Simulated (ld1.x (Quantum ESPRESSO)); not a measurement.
# Pseudopotential generation for cadmium: TM, LDA (PW92)

Do these settings give a usable potential? It is generated, then checked for transferability, scattering, ghosts and hardness.

Program: ld1.x (Quantum ESPRESSO) 7.5. Reference atom: LDA (PW92), scalar-relativistic, spherical and spin-unpolarised. All values are calculated.

### 1 Settings

The settings as typed:

```json
{
  "element": "cadmium (Cd, Z = 48)",
  "type": "norm-conserving Troullier–Martins (Kleinman–Bylander form)",
  "frozen core": "[Kr]",
  "valence charge": "12",
  "reference configuration": "4d10 5s2 5p0",
  "partial waves": "5s (bound): rc 2.30 bohr; 5p (bound, empty): rc 2.25 bohr; 4d (bound): rc 1.40 bohr",
  "local potential": "all-electron potential smoothed inside 1.30 bohr (lloc = -1)",
  "core correction": "a·sin(br)/r model core, default radius (core density twice the valence density)"
}
```

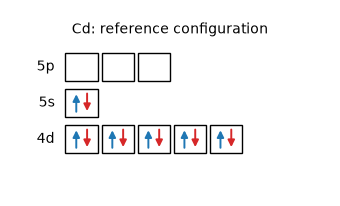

The outer shells as boxes. The arrows follow Hund's rule for the drawing; the calculation itself is spin-unpolarised.

### 2 Generation

Cd.in

```
 &input
   title='Cd', zed=48., rel=1, dft='PW', iswitch=3,
   config='[Kr] 4d10 5s2 5p0',
   nld=3, rlderiv=2.50, eminld=-3.0, emaxld=5.0, deld=0.02
 /
 &inputp
   pseudotype=2, tm=.true., lloc=-1, rcloc=1.30,
   nlcc=.true.,
   file_pseudopw='Cd.UPF', file_wfcaegen='ae.wfc', file_wfcncgen='nc.wfc', file_beta='beta', file_chi='chi'
 /
3
5S  1  0   2.00   0.00  2.30  2.30  0.0
5P  2  1   0.00   0.00  2.25  2.25  0.0
4D  3  2  10.00   0.00  1.40  1.40  0.0
 &test
   configts(1)='4d10 5s2 5p0'
 /
```

Started as:

```console
$ ld1.x < Cd.in > Cd.out
```

Output in Cd.out (without the banner and most projector matrices):

```text
     Program LD1 v.7.5
     --------------------------- All-electron run ----------------------------

     Cd
     scalar relativistic calculation

     atomic number is 48.00
     dft =PW   lsd =0 sic =0 latt =0  beta=0.20 tr2=1.0E-14
     Exchange-correlation= PW
                           (   1   4   0   0   0   0   0)
     mesh =1239 r(mesh) =  99.86297 a.u. xmin = -7.00 dx = 0.01250
     1 Ry =  13.60569312 eV, c = 137.03599908

     n l     nl                  e(Ry)          e(Ha)          e(eV)
     1 0     1S 1( 2.00)     -1947.2309      -973.6155    -26493.4263
     2 0     2S 1( 2.00)      -289.1565      -144.5783     -3934.1749
     2 1     2P 1( 6.00)      -259.6245      -129.8122     -3532.3707
     3 0     3S 1( 2.00)       -53.8558       -26.9279      -732.7459
     3 1     3P 1( 6.00)       -44.1678       -22.0839      -600.9339
     4 0     4S 1( 2.00)        -7.7794        -3.8897      -105.8447
     4 1     4P 1( 6.00)        -4.9236        -2.4618       -66.9889
     3 2     3D 1(10.00)       -28.9583       -14.4792      -393.9978
     4 2     4D 1(10.00)        -0.8745        -0.4373       -11.8986
     5 0     5S 1( 2.00)        -0.4377        -0.2188        -5.9551
     5 1     5P 1( 0.00)        -0.0974        -0.0487        -1.3257

     final scf error:  2.4E-15 reached in  26 iterations

     Etot =  -11179.222207 Ry,   -5589.611104 Ha, -152101.066705 eV

     Ekin =   11629.846639 Ry,    5814.923319 Ha,  158232.124437 eV
     Encl =  -27039.616943 Ry,  -13519.808471 Ha, -367892.730286 eV
     Eh   =    4528.955143 Ry,    2264.477571 Ha,   61619.573839 eV
     Exc  =    -298.407046 Ry,    -149.203523 Ha,   -4060.034694 eV

     normalization and overlap integrals

     s(1S/1S) =  1.000000  <r> =   0.0304  <r2> =    0.0013  r(max) =   0.0198
     s(2S/2S) =  1.000000  <r> =   0.1318  <r2> =    0.0205  r(max) =   0.1112
     s(2P/2P) =  1.000000  <r> =   0.1149  <r2> =    0.0161  r(max) =   0.0888
     s(3S/3S) =  1.000000  <r> =   0.3590  <r2> =    0.1474  r(max) =   0.3259
     s(3P/3P) =  1.000000  <r> =   0.3576  <r2> =    0.1484  r(max) =   0.3178
     s(4S/4S) =  1.000000  <r> =   0.8785  <r2> =    0.8751  r(max) =   0.7916
     s(4P/4P) =  1.000000  <r> =   0.9598  <r2> =    1.0568  r(max) =   0.8427
     s(3D/3D) =  1.000000  <r> =   0.3350  <r2> =    0.1335  r(max) =   0.2668
     s(4D/4D) =  1.000000  <r> =   1.2923  <r2> =    2.0439  r(max) =   0.9790
     s(5S/5S) =  1.000000  <r> =   2.8669  <r2> =    9.5132  r(max) =   2.3194
     s(5P/5P) =  1.000000  <r> =   4.3464  <r2> =   22.7000  r(max) =   3.2505

     ------------------------ End of All-electron run ------------------------

     --------------------- Generating NC pseudopotential ---------------------

      Generating local potential from pseudized AE potential:
      Matching radius rcloc =   1.3000

      Local pseudo, rcloc= 1.289 Estimated cut-off energy=    15.23 Ry

      Computing core charge for nlcc:

       r > 0.73 : true rho core
       r < 0.73 : rho core = a sin(br)/r    a=  20.34  b=   2.87

      Integrated core pseudo-charge :  10.96

      Wfc   5S  rcut= 2.291  Using Troullier-Martins method

      Wfc   5P  rcut= 2.234  Using Troullier-Martins method

      Wfc   4D  rcut= 1.389  Using Troullier-Martins method

     ------------------- End of pseudopotential generation -------------------

     [... the all-electron block is printed once more ...]


     Computing logarithmic derivative in   2.48449
     Computing logarithmic derivative in   2.48449
     Computing the partial wave expansion
     R is outside the sphere for l=    0 j= 0.00
     R is outside the sphere for l=    1 j= 0.00
     R is outside the sphere for l=    2 j= 0.00

     ---------------------- Testing the pseudopotential ----------------------

     Cd
     scalar relativistic calculation

     atomic number is 48.00   valence charge is 12.00
     dft =PW   lsd =0 sic =0 latt =0  beta=0.20 tr2=1.0E-14
     mesh =1239 r(mesh) =  99.86297 xmin = -7.00 dx = 0.01250

     n l     nl             e AE (Ry)        e PS (Ry)    De AE-PS (Ry)
     3 2     4D   1(10.00)       -0.87453       -0.87454        0.00001
     1 0     5S   1( 2.00)       -0.43769       -0.43769        0.00000
     2 1     5P   1( 0.00)       -0.09743       -0.09743       -0.00000

     eps = 9.8E-16  iter =  6

     Etot =  -11179.222207 Ry,   -5589.611104 Ha, -152101.066705 eV
     Etotps =  -114.063181 Ry,     -57.031591 Ha,   -1551.908643 eV

     Ekin =      77.712801 Ry,      38.856400 Ha,    1057.336517 eV
     Encl =    -238.377792 Ry,    -119.188896 Ha,   -3243.295090 eV
     Ehrt =      86.989817 Ry,      43.494909 Ha,    1183.556756 eV
     Ecxc =     -38.461744 Ry,     -19.230872 Ha,    -523.298684 eV
     (Ecc =     -19.597874 Ry,      -9.798937 Ha,    -266.642666 eV)
     Epseu=      -1.926263 Ry,      -0.963131 Ha,     -26.208141 eV

     ---------------------- End of pseudopotential test ----------------------
```

Wall time 1.4 s (1 thread of Neoverse-V2, shared host). This counts the later configuration tests of the new file too.

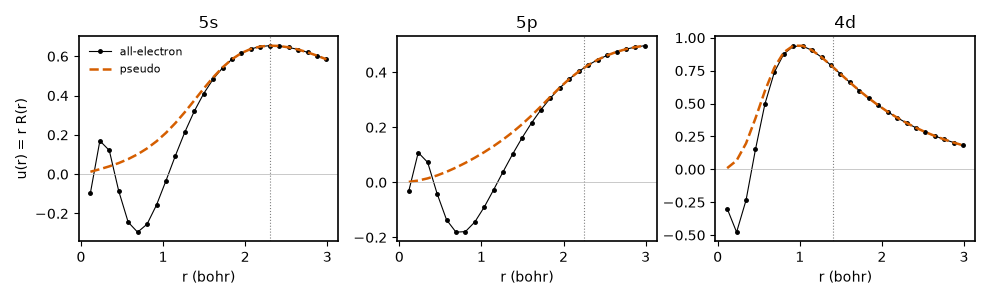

All-electron and pseudo partial waves (5s, 5p, 4d), with the matching radii dotted. The curves join 26 sampled radii, too few to resolve the innermost nodes.

[end of part 1 of 2]
